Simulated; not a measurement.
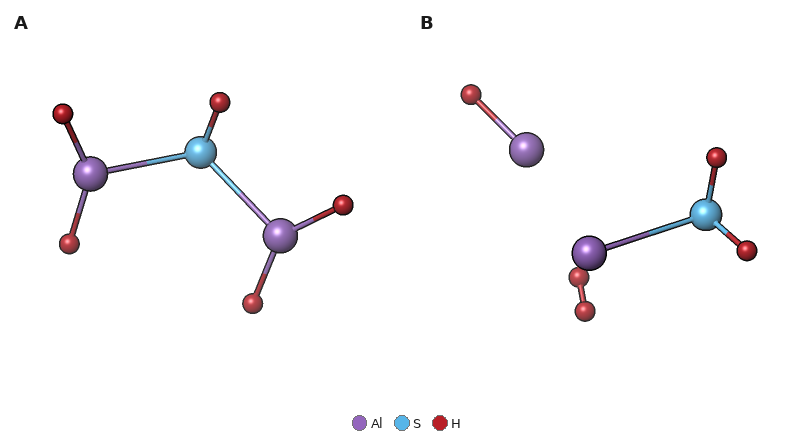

2 stationary structures of one formula. State: charge +1, singlet. Geometries: PBE0-D4/def2-TZVP. Electronic energies: RHF-CCSD(T) (frozen core)/def2-TZVPP, without zero-point energy. No frequency run is at hand to confirm each as a minimum. Each is one conformer, not always the lowest.

Rank them by energy, lowest first.

Answer. A is lowest (Cs); B lies 219.3 kJ/mol above it (C1).

Give E(B) − E(A) in kJ/mol at these levels too: PBE0-D4/def2-TZVP; RHF-CCSD(T) (frozen core)/def2-TZVPP; ωB97M-V/def2-TZVPP; PBE-D4/def2-TZVPP; r2SCAN-D4/def2-TZVPP; B3LYP-D4/def2-TZVPP; PBE0-D4/def2-TZVPP.

| level | E(B) − E(A) (kJ/mol) |
| --- | --- |
| PBE0-D4/def2-TZVP | +204.0 |
| RHF-CCSD(T) (frozen core)/def2-TZVPP | +219.3 |
| ωB97M-V/def2-TZVPP | +209.3 |
| PBE-D4/def2-TZVPP | +176.9 |
| r2SCAN-D4/def2-TZVPP | +230.3 |
| B3LYP-D4/def2-TZVPP | +200.1 |
| PBE0-D4/def2-TZVPP | +202.9 |

Run times: 14 timed runs behind this (inputs of 8 atoms) took 0.75 to 23 s of wall time each (median 1.8 s), on 2 threads of AMD EPYC 9R45 or Intel Xeon 6975P-C. The hosts were shared, so the times are rough. The program was a development build.
